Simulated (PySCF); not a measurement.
**Run report: NF$_{3}$, geometry relaxation**

- system: NF$_{3}$
- method: PBE0/def2-TZVP, RKS, dispersion D4 (PySCF 2.14.0)

The atoms were displaced at random from an optimised geometry. Figures and captions count atoms from 1; the log counts them from 0 in places.

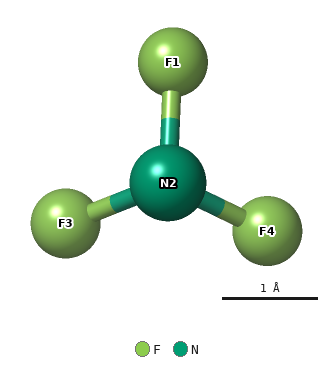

Fig. 1: The starting structure (ball-and-stick view, seen on its broad side; atoms are numbered from 1 in the order of the input).

## Input file (calc.py)
```python
# FN(F)F
from pyscf import gto, dft
from pyscf.geomopt.geometric_solver import kernel as optimise

mol = gto.M(
    atom='input.xyz',
    basis='def2-tzvp',
    max_memory=1860,
    verbose=3,
)

ks = dft.RKS(mol)
ks.xc = 'pbe0'
ks = ks.density_fit(auxbasis='def2-universal-jkfit')
ks.grids.level = 4
ks.max_cycle = 100
ks.disp = 'd4'
ks.conv_tol = 1e-09
converged, mol_eq = optimise(ks, maxsteps=100)
print('converged:', converged)
print(mol_eq.tostring())

ks.reset(mol_eq)
mol = mol_eq
ks.kernel()
e_tot = ks.e_tot
print('E = %.10f Eh' % e_tot)
```

## File input.xyz
```
4

F      0.594171     0.003788     1.040332
N      0.339761    -0.062757    -0.286937
F     -0.584941    -1.036726    -0.273242
F     -0.324697     1.066632    -0.440937
```

Machine: 1 thread of Arm Neoverse V1, 24 GiB of memory available, shared host.

Launched with:
```bash
OMP_NUM_THREADS=1 python calc.py
```

## Log
```
#|     Arguments passed to driver run_optimizer():      |#
customengine              <pyscf.geomopt.geometric_solver.PySCFEngine object>
maxiter                   100
----------------------------------------------------------
Custom engine selected.
Bonds will be generated from interatomic distances less than 1.20 times sum of covalent radii
12 internal coordinates being used (instead of 12 Cartesians)
Internal coordinate system (atoms numbered from 1):
Distance 1-2
Distance 2-3
Distance 2-4
Angle 1-2-3
Angle 1-2-4
Angle 3-2-4
Translation-X 1-4
Translation-Y 1-4
Translation-Z 1-4
Rotation-A 1-4
Rotation-B 1-4
Rotation-C 1-4
<class 'geometric.internal.Distance'> : 3
<class 'geometric.internal.Angle'> : 3
<class 'geometric.internal.TranslationX'> : 1
<class 'geometric.internal.TranslationY'> : 1
<class 'geometric.internal.TranslationZ'> : 1
<class 'geometric.internal.RotationA'> : 1
<class 'geometric.internal.RotationB'> : 1
<class 'geometric.internal.RotationC'> : 1
> ===== Optimization Info: ====
> Job type: Energy minimization
> Maximum number of optimization cycles: 100
> Initial / maximum trust radius (Angstrom): 0.100 / 0.300
> Convergence Criteria:
> Will converge when all 5 criteria are reached:
>  |Delta-E| < 1.00e-06
>  RMS-Grad  < 3.00e-04
>  Max-Grad  < 4.50e-04
>  RMS-Disp  < 1.20e-03
>  Max-Disp  < 1.80e-03
> === End Optimization Info ===

Geometry optimization cycle 1
Cartesian coordinates (Angstrom)
 Atom        New coordinates             dX        dY        dZ
   F   0.594171   0.003788   1.040332    0.000000  0.000000  0.000000
   N   0.339761  -0.062757  -0.286937    0.000000  0.000000  0.000000
   F  -0.584941  -1.036726  -0.273242    0.000000  0.000000  0.000000
   F  -0.324697   1.066632  -0.440937    0.000000  0.000000  0.000000

WARN: Mole.unit (angstrom) is changed to Bohr

converged SCF energy = -353.902870701434
--------------- DFRKS_Scanner gradients ---------------
         x                y                z
0 F    -0.0172662569     0.0001990460    -0.0164195732
1 N    -0.0240386188     0.0125979063    -0.0116424089
2 F     0.0183736911     0.0064767708     0.0129696630
3 F     0.0229328023    -0.0192553909     0.0150788574
----------------------------------------------
cycle 1: E = -353.902870701  dE = -353.903  norm(grad) = 0.0557825
Step    0 : Gradient = 2.789e-02/3.353e-02 (rms/max) Energy = -353.9028707014
Hessian Eigenvalues: 5.00000e-02 5.00000e-02 5.00000e-02 ... 5.43736e-01 5.65192e-01 6.20883e-01

Geometry optimization cycle 2
Cartesian coordinates (Angstrom)
 Atom        New coordinates             dX        dY        dZ
   F   0.671034   0.000869   1.099586    0.076863 -0.002919  0.059254
   N   0.338545  -0.062415  -0.229901   -0.001216  0.000342  0.057036
   F  -0.620204  -1.020315  -0.333096   -0.035263  0.016411 -0.059854
   F  -0.365150   1.052023  -0.496803   -0.040453 -0.014609 -0.055866
converged SCF energy = -353.903608190444
--------------- DFRKS_Scanner gradients ---------------
         x                y                z
0 F     0.0187954588    -0.0019562320     0.0058844612
1 N    -0.0217885770     0.0096698092     0.0206706816
2 F    -0.0000792234     0.0004491979    -0.0138730143
3 F     0.0030632846    -0.0081836106    -0.0126720372
----------------------------------------------
cycle 2: E = -353.90360819  dE = -0.000737489  norm(grad) = 0.0426245
Step    1 : Displace = 7.541e-02/9.700e-02 (rms/max) Trust = 1.000e-01 (=) Grad = 2.131e-02/3.155e-02 (rms/max) E (change) = -353.9036081904 (-7.375e-04) Quality = 0.129
Hessian Eigenvalues: 5.00000e-02 5.00000e-02 5.00000e-02 ... 5.47512e-01 5.82906e-01 6.21899e-01

Geometry optimization cycle 3
Cartesian coordinates (Angstrom)
 Atom        New coordinates             dX        dY        dZ
   F   0.635831   0.003211   1.078445   -0.035203  0.002342 -0.021141
   N   0.365852  -0.069478  -0.261473    0.027307 -0.007063 -0.031572
   F  -0.614642  -1.012149  -0.307273    0.005562  0.008166  0.025823
   F  -0.362608   1.048975  -0.470079    0.002543 -0.003048  0.026723
converged SCF energy = -353.906133557101
--------------- DFRKS_Scanner gradients ---------------
         x                y                z
0 F     0.0006974652     0.0003189356     0.0038168360
1 N     0.0041667008     0.0026565754    -0.0035624440
2 F    -0.0029985626     0.0057824576    -0.0009592014
3 F    -0.0018605206    -0.0087559861     0.0007088251
----------------------------------------------
cycle 3: E = -353.906133557  dE = -0.00252537  norm(grad) = 0.0132758
Step    2 : Displace = 3.527e-02/4.220e-02 (rms/max) Trust = 3.771e-02 (-) Grad = 6.638e-03/8.979e-03 (rms/max) E (change) = -353.9061335571 (-2.525e-03) Quality = 0.951
Hessian Eigenvalues: 5.00000e-02 5.00000e-02 5.00000e-02 ... 5.43719e-01 5.79860e-01 6.71275e-01

Geometry optimization cycle 4
Cartesian coordinates (Angstrom)
 Atom        New coordinates             dX        dY        dZ
   F   0.624041   0.002298   1.066617   -0.011790 -0.000912 -0.011828
   N   0.349845  -0.068768  -0.267550   -0.016007  0.000710 -0.006077
   F  -0.603607  -1.040990  -0.295472    0.011035 -0.028841  0.011800
   F  -0.346021   1.078023  -0.464184    0.016586  0.029048  0.005895
converged SCF energy = -353.906201884658
--------------- DFRKS_Scanner gradients ---------------
         x                y                z
0 F    -0.0015799976     0.0000616805     0.0006079449
1 N    -0.0060650623     0.0026969886    -0.0045753261
2 F     0.0025833084    -0.0048817327     0.0022694493
3 F     0.0050676928     0.0021273641     0.0016946833
----------------------------------------------
cycle 4: E = -353.906201885  dE = -6.83276e-05  norm(grad) = 0.0116874
Step    3 : Displace = 2.655e-02/3.381e-02 (rms/max) Trust = 5.332e-02 (+) Grad = 5.844e-03/8.062e-03 (rms/max) E (change) = -353.9062018847 (-6.833e-05) Quality = 0.122
Hessian Eigenvalues: 4.99996e-02 5.00000e-02 5.00000e-02 ... 5.26028e-01 5.80566e-01 6.59754e-01

Geometry optimization cycle 5
Cartesian coordinates (Angstrom)
 Atom        New coordinates             dX        dY        dZ
   F   0.630868   0.002030   1.072158    0.006827 -0.000268  0.005541
   N   0.357020  -0.069859  -0.262132    0.007175 -0.001091  0.005418
   F  -0.609055  -1.028339  -0.302085   -0.005448  0.012651 -0.006612
   F  -0.354718   1.066618  -0.468450   -0.008696 -0.011405 -0.004265
converged SCF energy = -353.906453141239
--------------- DFRKS_Scanner gradients ---------------
         x                y                z
0 F     0.0002677223     0.0000321294     0.0015283187
1 N    -0.0012337708     0.0016917021    -0.0018878015
2 F    -0.0001390544    -0.0007121343     0.0001237301
3 F     0.0011104592    -0.0010114942     0.0002375606
----------------------------------------------
cycle 5: E = -353.906453141  dE = -0.000251257  norm(grad) = 0.00363466
Step    4 : Displace = 1.242e-02/1.525e-02 (rms/max) Trust = 1.328e-02 (-) Grad = 1.817e-03/2.819e-03 (rms/max) E (change) = -353.9064531412 (-2.513e-04) Quality = 1.084
Hessian Eigenvalues: 4.99987e-02 5.00000e-02 5.00000e-02 ... 5.50977e-01 5.71210e-01 6.54514e-01

Geometry optimization cycle 6
Cartesian coordinates (Angstrom)
 Atom        New coordinates             dX        dY        dZ
   F   0.630817   0.001684   1.071605   -0.000051 -0.000346 -0.000553
   N   0.358023  -0.070569  -0.261207    0.001003 -0.000711  0.000925
   F  -0.609284  -1.027080  -0.302499   -0.000229  0.001259 -0.000414
   F  -0.355689   1.066404  -0.468494   -0.000971 -0.000214 -0.000044
converged SCF energy = -353.906462265561
--------------- DFRKS_Scanner gradients ---------------
         x                y                z
0 F     0.0001376518     0.0000301974     0.0008231025
1 N    -0.0003876550     0.0009045551    -0.0009926358
2 F    -0.0001933702    -0.0001229981     0.0000286131
3 F     0.0004485492    -0.0008118307     0.0001431506
----------------------------------------------
cycle 6: E = -353.906462266  dE = -9.12432e-06  norm(grad) = 0.00189348
Step    5 : Displace = 1.163e-03/1.621e-03 (rms/max) Trust = 1.877e-02 (+) Grad = 9.467e-04/1.398e-03 (rms/max) E (change) = -353.9064622656 (-9.124e-06) Quality = 1.411
Hessian Eigenvalues: 4.98967e-02 5.00000e-02 5.00000e-02 ... 4.90820e-01 5.69437e-01 7.04664e-01

Geometry optimization cycle 7
Cartesian coordinates (Angstrom)
 Atom        New coordinates             dX        dY        dZ
   F   0.630460   0.001105   1.070747   -0.000357 -0.000579 -0.000858
   N   0.358340  -0.071216  -0.260395    0.000317 -0.000646  0.000812
   F  -0.609206  -1.026830  -0.302774    0.000077  0.000250 -0.000275
   F  -0.356155   1.067379  -0.468348   -0.000466  0.000975  0.000145
converged SCF energy = -353.906465694271
--------------- DFRKS_Scanner gradients ---------------
         x                y                z
0 F     0.0000144877     0.0000033296     0.0000474837
1 N     0.0000361284     0.0001180628    -0.0000449818
2 F    -0.0000589394     0.0000541559    -0.0000079562
3 F     0.0000132997    -0.0001759124     0.0000079251
----------------------------------------------
cycle 7: E = -353.906465694  dE = -3.42871e-06  norm(grad) = 0.000239579
Step    6 : Displace = 8.873e-04/1.209e-03 (rms/max) Trust = 2.655e-02 (+) Grad = 1.198e-04/1.766e-04 (rms/max) E (change) = -353.9064656943 (-3.429e-06) Quality = 1.093
Hessian Eigenvalues: 4.96148e-02 5.00000e-02 5.00000e-02 ... 4.78121e-01 5.69425e-01 6.97800e-01

Geometry optimization cycle 8
Cartesian coordinates (Angstrom)
 Atom        New coordinates             dX        dY        dZ
   F   0.630303   0.000862   1.070609   -0.000157 -0.000243 -0.000137
   N   0.358221  -0.071252  -0.260392   -0.000119 -0.000036  0.000003
   F  -0.609203  -1.026923  -0.302960    0.000003 -0.000093 -0.000185
   F  -0.356134   1.067767  -0.468150    0.000021  0.000388  0.000199
converged SCF energy = -353.90646578183
--------------- DFRKS_Scanner gradients ---------------
         x                y                z
0 F    -0.0000010207     0.0000051495    -0.0000196366
1 N     0.0000207974     0.0000206794     0.0000227878
2 F    -0.0000168394     0.0000001258     0.0000019025
3 F     0.0000019596    -0.0000263454    -0.0000026028
----------------------------------------------
cycle 8: E = -353.906465782  dE = -8.75588e-08  norm(grad) = 5.27684e-05
```

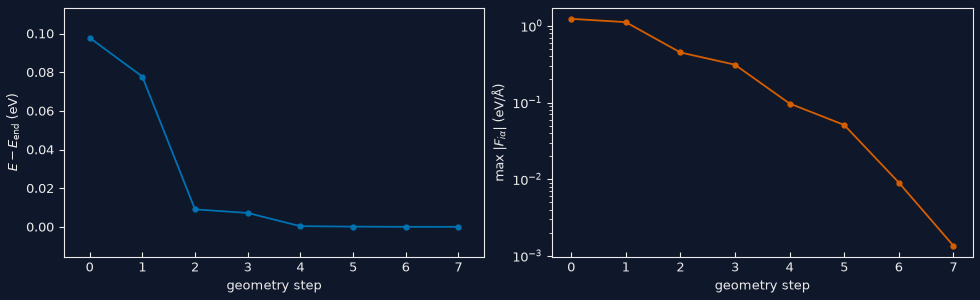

Fig. 2: Progress of the relaxation, step by step (steps are counted from 0).

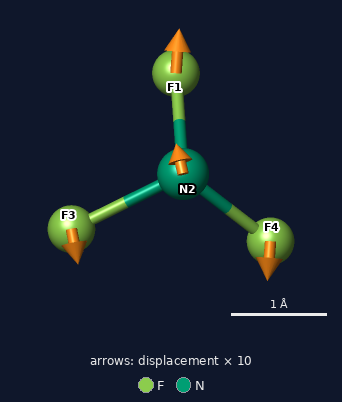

Fig. 3: The starting structure with the displacements as orange arrows, magnified 10 times (ball-and-stick view, seen at a tilt). The two geometries are laid on each other by the best rigid fit. After 7 geometry steps the energy has fallen by 0.098 eV. Largest force component: 1.2 eV/Å at the start, 0.0014 eV/Å at the end. F1 moves most after the best rigid fit: 0.047 Å. Largest moves by element: F 0.047 Å, N 0.034 Å. Distances before and after: N2–F4 1.319 → 1.360 Å, N2–F3 1.343 → 1.361 Å, F1–N2 1.353 → 1.360 Å. Among the angles that change: F3–N2–F4 106.0° → 102.1°, F1–N2–F3 98.9° → 102.1°, F1–N2–F4 99.6° → 102.1°. (Atoms are counted from 1 in the order of the input.)

```
Step    7 : Displace = 1.966e-04/2.800e-04 (rms/max) Trust = 3.755e-02 (+) Grad = 2.638e-05/3.714e-05 (rms/max) E (change) = -353.9064657818 (-8.756e-08) Quality = 1.048
Hessian Eigenvalues: 4.96148e-02 5.00000e-02 5.00000e-02 ... 4.78121e-01 5.69425e-01 6.97800e-01
Converged! =D

converged: True
F           0.63030344        0.00086190        1.07060942
N           0.35822144       -0.07125184       -0.26039221
F          -0.60920284       -1.02692253       -0.30295957
F          -0.35613362        1.06776662       -0.46814961
converged SCF energy = -353.906465781851
E = -353.9064657819 Eh
```

## Trajectory as extended XYZ (Å, eV, eV/Å), 8 frames, from step=0 to step=7
```
4
Properties=species:S:1:pos:R:3:forces:R:3 step=0 energy=-9630.18771
F     0.5942    0.0038    1.0403    0.8879  -0.0102   0.8443
N     0.3398   -0.0628   -0.2869    1.2361  -0.6478   0.5987
F    -0.5849   -1.0367   -0.2732   -0.9448  -0.3330  -0.6669
F    -0.3247    1.0666   -0.4409   -1.1793   0.9902  -0.7754
4
Properties=species:S:1:pos:R:3:forces:R:3 step=1 energy=-9630.20778
F     0.6710    0.0009    1.0996   -0.9665   0.1006  -0.3026
N     0.3385   -0.0624   -0.2299    1.1204  -0.4972  -1.0629
F    -0.6202   -1.0203   -0.3331    0.0041  -0.0231   0.7134
F    -0.3651    1.0520   -0.4968   -0.1575   0.4208   0.6516
4
Properties=species:S:1:pos:R:3:forces:R:3 step=2 energy=-9630.27650
F     0.6358    0.0032    1.0784   -0.0359  -0.0164  -0.1963
N     0.3659   -0.0695   -0.2615   -0.2143  -0.1366   0.1832
F    -0.6146   -1.0121   -0.3073    0.1542  -0.2973   0.0493
F    -0.3626    1.0490   -0.4701    0.0957   0.4503  -0.0364
4
Properties=species:S:1:pos:R:3:forces:R:3 step=3 energy=-9630.27835
F     0.6240    0.0023    1.0666    0.0812  -0.0032  -0.0313
N     0.3498   -0.0688   -0.2676    0.3119  -0.1387   0.2353
F    -0.6036   -1.0410   -0.2955   -0.1328   0.2510  -0.1167
F    -0.3460    1.0780   -0.4642   -0.2606  -0.1094  -0.0871
4
Properties=species:S:1:pos:R:3:forces:R:3 step=4 energy=-9630.28519
F     0.6309    0.0020    1.0722   -0.0138  -0.0017  -0.0786
N     0.3570   -0.0699   -0.2621    0.0634  -0.0870   0.0971
F    -0.6091   -1.0283   -0.3021    0.0072   0.0366  -0.0064
F    -0.3547    1.0666   -0.4684   -0.0571   0.0520  -0.0122
4
Properties=species:S:1:pos:R:3:forces:R:3 step=5 energy=-9630.28544
F     0.6308    0.0017    1.0716   -0.0071  -0.0016  -0.0423
N     0.3580   -0.0706   -0.2612    0.0199  -0.0465   0.0510
F    -0.6093   -1.0271   -0.3025    0.0099   0.0063  -0.0015
F    -0.3557    1.0664   -0.4685   -0.0231   0.0417  -0.0074
4
Properties=species:S:1:pos:R:3:forces:R:3 step=6 energy=-9630.28553
F     0.6305    0.0011    1.0707   -0.0007  -0.0002  -0.0024
N     0.3583   -0.0712   -0.2604   -0.0019  -0.0061   0.0023
F    -0.6092   -1.0268   -0.3028    0.0030  -0.0028   0.0004
F    -0.3562    1.0674   -0.4683   -0.0007   0.0090  -0.0004
4
Properties=species:S:1:pos:R:3:forces:R:3 step=7 energy=-9630.28554
F     0.6303    0.0009    1.0706    0.0001  -0.0003   0.0010
N     0.3582   -0.0713   -0.2604   -0.0011  -0.0011  -0.0012
F    -0.6092   -1.0269   -0.3030    0.0009   0.0000  -0.0001
F    -0.3561    1.0678   -0.4682   -0.0001   0.0014   0.0001
```

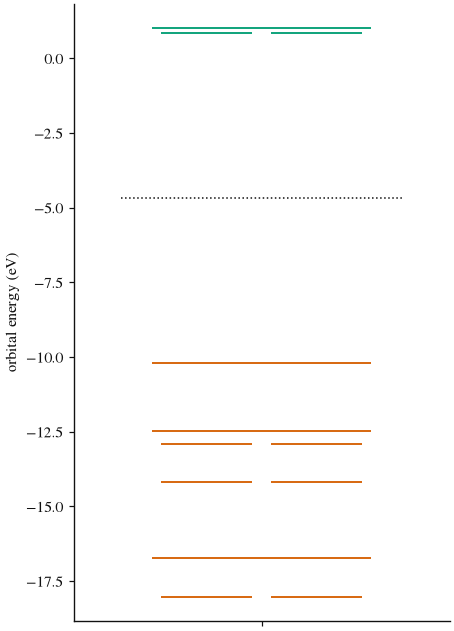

Fig. 4: Orbital energies near the frontier; the dotted line parts filled from empty levels, and levels within 0.02 eV of each other stand side by side. Highest filled −10.21 eV, lowest empty 0.84 eV, 11.05 eV apart.

## Summary

```csv
quantity,value
outcome,converged
total energy,−353.906466 hartree
dispersion energy,−0.001055 hartree
basis functions,124
HOMO,−10.21 eV
LUMO,0.84 eV
dipole moment,0.13 D
wall time,1.8 min
peak memory,1.2 GiB
```
